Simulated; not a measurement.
## What HgTe (model cell, started as NiAs type) distorts into

Wanted: the energy along a soft mode of HgTe (model cell, started as NiAs type) and the structure at the end.

Program: an electronic-structure code. Level of theory: DFT PBE, scalar-relativistic, plane waves, PAW. Results are calculated unless marked as measured.

The structure was built from a prototype and need not be the compound's stable phase.

### 1. The starting structure

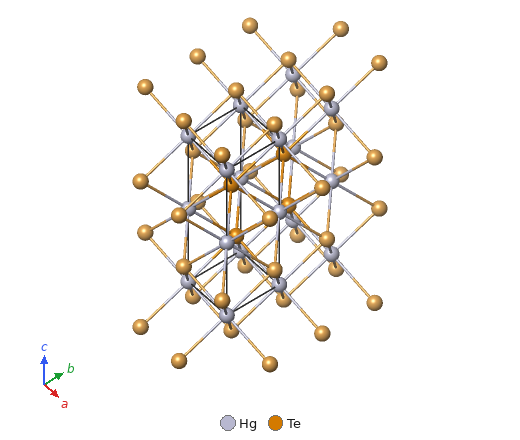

Start, viewed from a free direction; mercury light grey, tellurium orange. 1×2×1 cells are drawn. Some periodic images of atoms are drawn too.

### 2. The dispersion

The cell comes from relaxations at this level that are not shown. The mesh has a single point along some directions, so zone-edge points there are not solved. Linear response on a 2×2×1 q mesh gives force constants as far as a supercell of that size would.

Input file input.yaml:

```yaml
crystal:
  lattice:
    - [4.2647185345, 2.7785e-06, 0.0]
    - [-2.1323616735, 3.6933532016, 0.0]
    - [0.0, 0.0, 7.4670364397]
  atoms:
    - { symbol: Hg, position: [0.0, 0.0, 0.0] }
    - { symbol: Hg, position: [0.0, 0.0, 0.5] }
    - { symbol: Te, position: [0.3333333333, 0.6666666667, 0.25] }
    - { symbol: Te, position: [0.6666666667, 0.3333333333, 0.75] }
kpoints:
  mp_grid: { grid: [10, 10, 6] }
hamiltonian:
  xc: pbe
scf:
  occupations: { method: methfessel_paxton, width: 0.15 }
output:
  eigenvalues: true
phonons:
  method: dfpt
  qmesh: [2, 2, 1]
  temperatures: { t_max: 1000, t_step: 50 }
  qpath:
    path:
      - [[0.0, 0.0, 0.0], [0.5, 0.0, 0.0], [0.33333333, 0.33333333, 0.0], [0.0, 0.0, 0.0], [0.0, 0.0, 0.5], [0.5, 0.0, 0.5], [0.33333333, 0.33333333, 0.5], [0.0, 0.0, 0.5]]
      - [[0.5, 0.0, 0.5], [0.5, 0.0, 0.0]]
      - [[0.33333333, 0.33333333, 0.5], [0.33333333, 0.33333333, 0.0]]
    npoints: 10
```

Run with:

```console
> dft run input.yaml --threads 4 --pin off --max-ram 7168MiB --backend cpu --events-out ev --progress --plain --runs-dir out
```

Numbers of over 12 decimals in the logs are rounded to 6 here.

The program printed:

```text
Engine: dft, x86_64-unknown-linux-gnu
Pseudopotentials: kind: paw
Pseudopotential: Hg, paw, valence charge 20, recommended cutoff 420 eV (normal), Hg.paw
Pseudopotential: Te, paw, valence charge 16, recommended cutoff 420 eV (normal), Te.paw
Functional definition: PBE
  parameter kappa = 0.804
  parameter beta = 0.066725
  exchange = pbe_x(kappa = kappa, mu = beta*pi^2/3)
  correlation = pbe_c(beta = beta)
Crystal: 4 atoms, lattice volume = 117.614 Å³
Basis set: ecut = 420 eV, 2299 PW (Γ), exchange–correlation on 60×60×100 points (8 copies of the dense FFT grid, shifted against one another)
Bands: 44, of which v1, the nominal top of the filled ones, is band 36 counted from 1 (35 counted from 0)
Symmetry: 24 space group operations
k-points: 56 of 600
Non-local potential: Hg, projectors of the file, l = 0: 3, l = 1: 2, l = 2: 2, l = 3: 1
Non-local potential: Te, projectors of the file, l = 0: 2, l = 1: 2, l = 2: 2, l = 3: 2
PAW form: soft (Blöchl's): semilocal exchange-correlation on the pseudo side does not see the compensation charge
PAW one-centre angular grid: Hg, 590 points (default); XC on 64 Gauss nodes
PAW one-centre angular grid: Te, 590 points (default); XC on 64 Gauss nodes
Initial density: superposition of atomic densities (neutral atoms: chi_scale 0, normalization atom), corrected by the library's trained network
Initial wavefunctions: pseudopotential atomic-orbital guess
Functional: x = pbe(κ = 0.804, μ = 0.219515), c = pbe(β = 0.066725)
SCF iter   1: F=—  HF=-41586.689508 eV  |F-HF|=—  |Δ(HF+E_count)|=         —  Δρ=1.43e-3  dr2=2.80e-3  ethr=1.77e-3  ⟨swp⟩=7.6  Hψ=9747  notcnv=0  defer=13
preconditioner: auto → LDOS  [metal: Δε(μ)=0.035 eV  Ē_g=10.257 eV  σ=0.150 eV  W_gap=0.19  n_scr=34 (ndim 8)  ℏωp=20.5 eV  f_vac=0.044  D(μ)=1.71/eV (n_scr^D=2)  β→1.0]
SCF iter   2: F=—  HF=-41586.690016 eV  |F-HF|=—  |Δ(HF+E_count)|=   5.09e-4  S|Δr|=    0.00e0  Δρ=5.35e-4  dr2=2.46e-4  ethr=3.88e-6  ⟨swp⟩=3.7  Hψ=6007  notcnv=0  defer=13
SCF iter   3: F=—  HF=-41586.690022 eV  |F-HF|=—  |Δ(HF+E_count)|=   6.05e-6  S|Δr|=    0.00e0  Δρ=1.64e-4  dr2=3.29e-5  ethr=3.42e-7  ⟨swp⟩=2.0  Hψ=4227  notcnv=0  defer=13
SCF iter   4: F=—  HF=-41586.690017 eV  |F-HF|=—  |Δ(HF+E_count)|=   4.98e-6  S|Δr|=    0.00e0  Δρ=6.90e-5  dr2=5.08e-6  ethr=4.56e-8  ⟨swp⟩=2.0  Hψ=4233  notcnv=0  defer=13
SCF iter   5: F=—  HF=-41586.690016 eV  |F-HF|=—  |Δ(HF+E_count)|=   1.36e-6  S|Δr|=    0.00e0  Δρ=1.30e-5  dr2=1.82e-7  ethr=7.06e-9  ⟨swp⟩=2.0  Hψ=3268  notcnv=0  defer=13
SCF iter   6: F=—  HF=-41586.690016 eV  |F-HF|=—  |Δ(HF+E_count)|=   3.47e-8  S|Δr|=    0.00e0  Δρ=2.95e-6  dr2=7.48e-9  ethr=2.52e-10  ⟨swp⟩=2.0  Hψ=3917  notcnv=0  defer=13
SCF iter   7: F=—  HF=-41586.690016 eV  |F-HF|=—  |Δ(HF+E_count)|=   2.05e-9  S|Δr|=    0.00e0  Δρ=4.09e-7  dr2=1.37e-10  ethr=1.04e-11  ⟨swp⟩=2.0  Hψ=4305  notcnv=0  defer=13
SCF iter   8: F=-41586.690016 eV  HF=-41586.690016 eV  |F-HF|=1.46e-11  |Δ(HF+E_count)|=  1.31e-10  S|Δr|=    0.00e0  Δρ=6.68e-8  dr2=2.26e-12  ethr=1.00e-12  ⟨swp⟩=12.0  Hψ=14127  notcnv=0
SCF 1 converged in 8 iterations: F = -41586.690016 eV  dr2 = 2.26e-12
  greatest PAW one-centre occupation: 1.000 electrons in one spin orbital (limit 2), on the Hg atom at site 1 (counted from 0), in its partial waves of l = 0
phonons: the bands overlap, so this run is a metal and interpolates without the dipole-dipole term. If the crystal is really an insulator or semiconductor, its LO-TO splitting is missing
NSCF: frozen V_eff on 56 k-points
WARN: eigensolver did not converge (k=20): 1 band(s) unlocked after 20 sweeps at ethr=2.84e-12 eV (storage-precision floor; scheduled 1.00e-12 eV) (lowest unlocked band 43, counted from 0; max residual 7.52e-6 eV among the unlocked bands, 7.52e-6 eV over every band; other slots of this pass that fall short are told together in one closing line; warning suppressed until the next SCF loop or pass starts)
NSCF: frozen V_eff on 304 k-points
DFPT response loops at q = (0, 0, 0) (fractional): preconditioner auto → Kerker (q_TF=auto, 2.514 Å⁻¹) (partly filled bands, converged f_vac=0.042); β = 1.00, the filter's whole step (`scf.mixing.beta` (0.50) is not read by the response loops under this deck's `scf.mixing.preconditioner`; to damp them name `kerker` or `kerker_dos`, under which they read `scf.mixing.beta`, and type it under 1.00, their step now; both keys bind the ground state too); Broyden in place of MSR1
NSCF: frozen V_eff on 608 k-points
DFPT response loops at q = (0, -0.5, 0) (fractional): mixed as the last ones told, above
SCF converged after 8 iterations
Stability not checked: this state was not tested for a lower state beside it, because cold or Methfessel-Paxton smearing, or corrected tetrahedra, fill the levels in a way that the test cannot read (fill_not_monotonic; see scf.lower_state_search)
Free energy (F): -41586.690016 eV
Harris-Foulkes:  -41586.690016 eV  (|F-HF|=1.46e-11)
Internal energy: -41586.689625 eV  (E = F + TS)
E sigma→0 (E₀):  -41586.689918 eV
Entropy (-TS):   -0.000391 eV (-0.098 meV/atom)
Fermi energy:    10.472399 eV
--- Per-component energies (eV) ---
  E_band       = -1393.606765
  E_kinetic    = 1566.163098
  E_local      = -8228.903206  (includes V_loc(G=0)·N_el)
  E_nonlocal   = -475.233908
  E_hartree    = 4058.983477
  E_xc         = -688.192268
  E_vxc        = -731.220738  (∫ρ·V_xc dr)
  E_paw        = -29213.379372  (= ΣΔE_a)
  E_vpaw       = -1642.380355  (= ΣTr[D̂ρ^β])
  E_aug_tail   = 0.001389  (compensation charges beyond the density's cutoff)
  E_ewald      = -8606.128835
  E_smearing   = -0.000391  (= −TS)
  E_closure    = 0.000000  (closes the sum)
  Σ components = -41586.690016   (vs F -41586.690016, Δ=0.00e0)
--- Band table (eV; the first three rows and the last of 56) ---
  k-point 0: bands = [... 32 lower, 9.4647, 9.9701, 9.9701, 10.8690, 10.8690, 13.3596, 14.8920, 15.6485, ... 4 higher]
  k-point 1: bands = [... 32 lower, 10.0331, 10.0331, 10.4190, 10.8121, 10.8121, 13.2736, 14.8987, 15.6707, ... 4 higher]
  k-point 2: bands = [... 32 lower, 10.2035, 10.2035, 10.6537, 10.6537, 11.4337, 12.9350, 15.0571, 15.7520, ... 4 higher]
  k-point 55: bands = [... 32 lower, 7.4342, 7.4342, 10.1438, 10.1438, 11.4164, 11.4164, 13.6581, 13.6581, ... 4 higher]
--- Phonons (Γ-DFPT): 4 representative perturbations + reference (Σ response iterations 12) ---
  ASR residual: 3.690e-4 → 0.000e0 eV/Å²; symmetrization residual: 4.967e-5 eV/Å²
  ASR residual per site (eV/Å²): 2.68e-4 2.68e-4 3.69e-4 3.69e-4
  Γ frequencies (cm⁻¹): 0.00 0.00 0.00 28.94 28.94 47.82 47.82 67.69 77.08 77.08 83.51 86.00
--- Phonons (arbitrary-q DFPT): 2 irreducible q on the 2×2×1 mesh ---
  q = [0.0000, 0.0000, 0.0000] (star 1, of the zone-centre solve; hermiticity 3.08e-5, symmetrization 1.40e-6): -0.00 0.00 0.00 28.94 28.94 47.82 47.82 67.69 77.08 77.08 83.51 86.00
  q = [0.0000, -0.5000, 0.0000] (star 3, 6 solved perturbations in 1320 linear systems a pass and spin channel, the states on 304 of 600 k-point pairs; hermiticity 1.82e-5, symmetrization 1.42e-6): -31.77 20.90 32.81 34.02 40.41 53.04 53.66 75.71 89.18 91.59 97.44 112.28
  sum rule: each row above includes the acoustic sum rule's correction from the zone centre's row sums; it moved no ω² by more than (0.89 cm⁻¹)²
  mesh force constants: q→R imaginary residual 2.45e-17; ASR residual 3.690e-4 → 0.000e0 eV/Å²; symmetrization residual 2.665e-15 eV/Å²
  interpolated dispersion: 93 rows × 12 modes
  density of states and harmonic sums: on the 18×18×9 q-mesh, interpolated from the force constants of a 2×2×1 supercell (no non-analytic term)
  largest difference from the sums on the solved wave vectors: F 2.62e-1 eV, S 3.48e-4 and C_V 8.57e-5 eV/K
  zero-point energy: 0.043020 eV/cell   skipped modes (ω ≤ 0): 106, of them read as no rigid motion or as one in doubt: 103 (5.072e-1 modes/cell left out, lowest -31.77 cm⁻¹)   left out of the sums: 4.24e-2 of the cell's modes: C_V's classical limit lies that fraction below 3 k_B per atom; for a crystal, a wire or a layer, F and S can be off by more, and a phonons.interpolated_qmesh denser along its periods is the remedy for the sampling
```

Elapsed: 90 s, on 4 threads of AMD EPYC 9R45, shared host; peak memory 3.4 GiB; 5.7 min of CPU time.

This step gave:

* volume per atom: 29.40 Å³
* gap on the k-mesh: 0 eV
* sum-rule residual before enforcement: 3.69e-4 eV/Å²
* point group: 6/mmm
* highest optical mode at the zone centre (no LO-TO term): 86 cm⁻¹
* lowest optical zone-centre mode: 28.94 cm⁻¹
* lowest mode on the q mesh (acoustic modes at Γ apart): -31.77 cm⁻¹
* highest frequency at a solved wavevector (no LO-TO term at Γ): 112.3 cm⁻¹

Frequencies (cm⁻¹) solved at each irreducible wavevector; negative means imaginary. Frequencies by wavevector, by row:

| q in reciprocal lattice units | star | mode 1 | mode 2 | mode 3 | mode 4 | mode 10 | mode 11 | mode 12 |
| --- | --- | --- | --- | --- | --- | --- | --- | --- |
| 0 0 0 | 1 | 0 | 0 | 0 | 28.9 | 77.1 | 83.5 | 86 |
| 0 -0.5 0 | 3 | -31.8 | 20.9 | 32.8 | 34 | 91.6 | 97.4 | 112.3 |

Symmetry leaves 2 wavevectors to solve. The lowest mode among them, the acoustic zeros apart, lies at q = (0, -0.5, 0) and is imaginary, 31.8i cm⁻¹, so the energy falls along it.

### 3. The mode frozen in, largest atomic shift 0 Å

The mode followed lies at q = (0, -0.5, 0) with frequency 31.8i cm⁻¹, the softest among the wavevectors solved. At small amplitude the distorted cell has space group no. 58 by a symmetry search on the positions. The undistorted cell that holds it gives the zero of energy on the same k mesh.

System of this step: HgTe (model cell, started as NiAs type). The structure is hexagonal, space group P6_3/mmc (No. 194). The conventional cell has a = 4.265 Å, b = 4.265 Å, c = 7.467 Å, α = 90.00°, β = 90.00°, γ = 120.00°. Nearest to Hg lie 6 Te at 3.09 Å. Te has 6 Hg at 3.09 Å nearest. Farther neighbours and most contacts between anions are not listed.

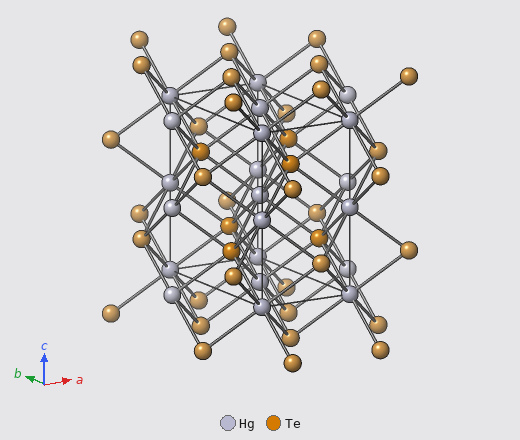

The cell of this step (mercury light grey, tellurium orange). Some periodic images of atoms are drawn too.

Input file input.yaml:

```yaml
crystal:
  lattice:
    - [4.2647185345, 2.7785e-06, 0.0]
    - [-4.8125e-06, 7.3867091818, 0.0]
    - [0.0, 0.0, 7.4670364397]
  atoms:
    - { symbol: Hg, position: [0.5, 0.5, 0.0] }
    - { symbol: Hg, position: [0.0, 0.0, 0.0] }
    - { symbol: Hg, position: [0.5, 0.5, 0.5] }
    - { symbol: Hg, position: [0.0, 0.0, 0.5] }
    - { symbol: Te, position: [1.0, 0.3333333333, 0.25] }
    - { symbol: Te, position: [0.5, 0.8333333333, 0.25] }
    - { symbol: Te, position: [0.5, 0.1666666667, 0.75] }
    - { symbol: Te, position: [1.0, 0.6666666667, 0.75] }
kpoints:
  mp_grid: { grid: [8, 4, 4] }
hamiltonian:
  xc: pbe
scf:
  occupations: { method: methfessel_paxton, width: 0.15 }
output:
  forces: true
  stress: true
  eigenvalues: true
```

The program printed:

```text
[...]
Crystal: 8 atoms, lattice volume = 235.228 Å³
Basis set: ecut = 420 eV, 4603 PW (Γ), exchange–correlation on 60×100×100 points (8 copies of the dense FFT grid, shifted against one another)
Bands: 87, of which v1, the nominal top of the filled ones, is band 72 counted from 1 (71 counted from 0)
Symmetry: 16 space group operations
[...]
k-points: 45 of 128
[...]
k-point 0: bands = [... 68 lower, 9.9779, 9.9788, 10.7198, 10.8768, 10.8771, 11.4731, 12.3465, 13.3168, ... 11 higher]
  k-point 1: bands = [... 68 lower, 10.1160, 10.2805, 10.6080, 10.7515, 10.7519, 10.9384, 11.7735, 13.1444, ... 11 higher]
  k-point 2: bands = [... 68 lower, 10.3338, 10.3338, 10.4392, 10.4392, 10.4398, 10.4398, 12.2983, 12.2983, ... 11 higher]
  k-point 44: bands = [... 68 lower, 9.4791, 9.4791, 9.4791, 9.4791, 10.3340, 10.3340, 10.3340, 10.3340, ... 11 higher]
[key lines of the parts left out:]
SCF converged after 6 iterations
Free energy (F): -83173.360979 eV
Fermi energy:    10.538525 eV
P = ⅓ Tr σ = 0.0184 GPa (0.184 kbar)
```

It took 3 s on 4 threads; peak memory 1.1 GiB.

Numbers from this step:

```yaml
pressure: 0.01835 GPa
energy_from_the_undistorted_cell: 0 meV/atom
```

The run ends at a pressure of 0.02 GPa, with forces up to 0.030 eV/Å.

### 4. The mode frozen in, largest atomic shift 0.22 Å

The atoms are moved along the unstable eigenvector, the largest shift by 0.22 Å, with the cell fixed.

input.yaml, the sections that differ from step 3:

```yaml
crystal:
  lattice:
    - [4.2647185345, 2.7785e-06, 0.0]
    - [-4.8125e-06, 7.3867091818, 0.0]
    - [0.0, 0.0, 7.4670364397]
  atoms:
    - { symbol: Hg, position: [0.5, 0.5, 0.0] }
    - { symbol: Hg, position: [0.0, 0.0, 0.0] }
    - { symbol: Hg, position: [0.5, 0.5, 0.5] }
    - { symbol: Hg, position: [0.0, 0.0, 0.5] }
    - { symbol: Te, position: [1.0, 0.3333333333, 0.2205371734] }
    - { symbol: Te, position: [0.5, 0.8333333333, 0.2794628266] }
    - { symbol: Te, position: [0.5, 0.1666666667, 0.7205371734] }
    - { symbol: Te, position: [1.0, 0.6666666667, 0.7794628266] }
# kpoints, hamiltonian, scf, output: as in step 3
```

The program printed:

```text
[...]
Crystal: 8 atoms, lattice volume = 235.228 Å³
Basis set: ecut = 420 eV, 4603 PW (Γ), exchange–correlation on 60×100×100 points (8 copies of the dense FFT grid, shifted against one another)
Bands: 87, of which v1, the nominal top of the filled ones, is band 72 counted from 1 (71 counted from 0)
Symmetry: 8 space group operations
[...]
k-points: 45 of 128
[...]
k-point 0: bands = [... 68 lower, 9.8667, 9.9410, 10.8014, 10.9309, 10.9434, 11.6390, 12.3909, 13.3035, ... 11 higher]
  k-point 1: bands = [... 68 lower, 10.0228, 10.3848, 10.5353, 10.8295, 10.9777, 11.1969, 11.9161, 13.1669, ... 11 higher]
  k-point 2: bands = [... 68 lower, 9.8235, 9.8235, 10.5698, 10.5698, 11.0223, 11.0223, 12.3360, 12.3360, ... 11 higher]
  k-point 44: bands = [... 68 lower, 9.3342, 9.3342, 9.4972, 9.4972, 10.5219, 10.5219, 10.8417, 10.8417, ... 11 higher]
[key lines of the parts left out:]
SCF converged after 6 iterations
Free energy (F): -83173.377987 eV
Fermi energy:    10.647147 eV
P = ⅓ Tr σ = 0.9728 GPa (9.728 kbar)
```

The job ended after 3.1 s (4 threads; peak memory 1.2 GiB).

Numbers from this step:

| Quantity | Value |
| --- | --- |
| pressure | 0.9728 GPa |
| energy from the undistorted cell | -2.261 meV/atom |

The energy, extrapolated to zero smearing, is -2.26 meV/atom against the undistorted cell.

The run ends at a pressure of 0.97 GPa, with forces up to 0.26 eV/Å.

### 5. Energy along the mode, all amplitudes (two of the runs are shown above)

An imaginary frequency means negative curvature, so the energy should fall and then rise again as anharmonic terms take over.

This step gave:

| Property | Result |
| --- | --- |
| depth at the lowest point sampled | 2.261 meV/atom |
| largest atomic shift at that point | 0.22 Å |

The energy from the parent by largest atomic shift:

| largest atomic shift (Å) | energy from the parent (meV/atom) |
| --- | --- |
| 0.000 | 0 |
| 0.040 | -0.203 |
| 0.080 | -0.855 |
| 0.140 | -2.26 |
| 0.220 | -2.26 |
| 0.320 | 6.00 |

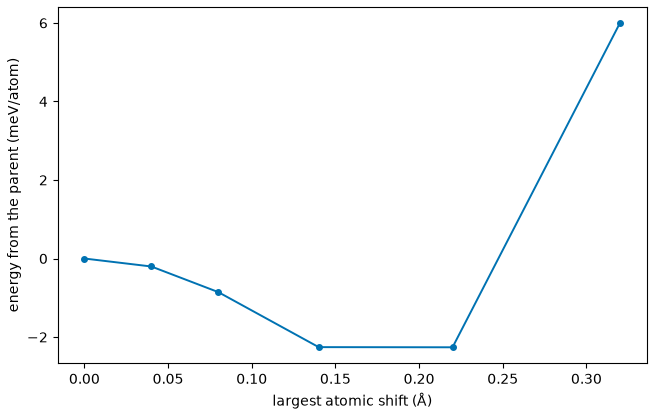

Energy from the parent against largest atomic shift.

Displacement at unit largest shift by atom:

| atom | x (Å) | y (Å) | z (Å) | size |
| --- | --- | --- | --- | --- |
| Hg1 | 0.00 | 0.00 | 0.00 | 0.00 |
| Hg2 | 0.00 | 0.00 | 0.00 | 0.00 |
| Hg3 | 0.00 | 0.00 | 0.00 | 0.00 |
| Hg4 | 0.00 | 0.00 | 0.00 | 0.00 |
| Te5 | 0.00 | 0.00 | -1.00 | 1.00 |
| Te6 | 0.00 | 0.00 | 1.00 | 1.00 |
| Te7 | 0.00 | 0.00 | -1.00 | 1.00 |
| Te8 | 0.00 | 0.00 | 1.00 | 1.00 |

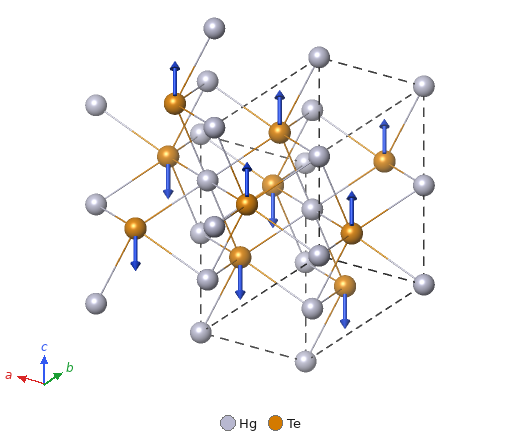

Displacement at unit largest shift as arrows, the longest 1 Å. 2×1×1 cells are drawn. Some periodic images of atoms are drawn too.

The lowest of the steps tried is at 0.22 Å, 2.26 meV/atom below the parent; the bottom of the well need not coincide with a step.

[end of part 1 of 3]

[Logs are printed without paths, hosts, clocks, repeated set-up lines and the standing remarks that a program may print on its own settings, such as how far it seeks lower states.]

[Hosts, paths, dates, database ids (printed as entryN), source tags and the programs' standing remarks are cut or masked in the printed files.]
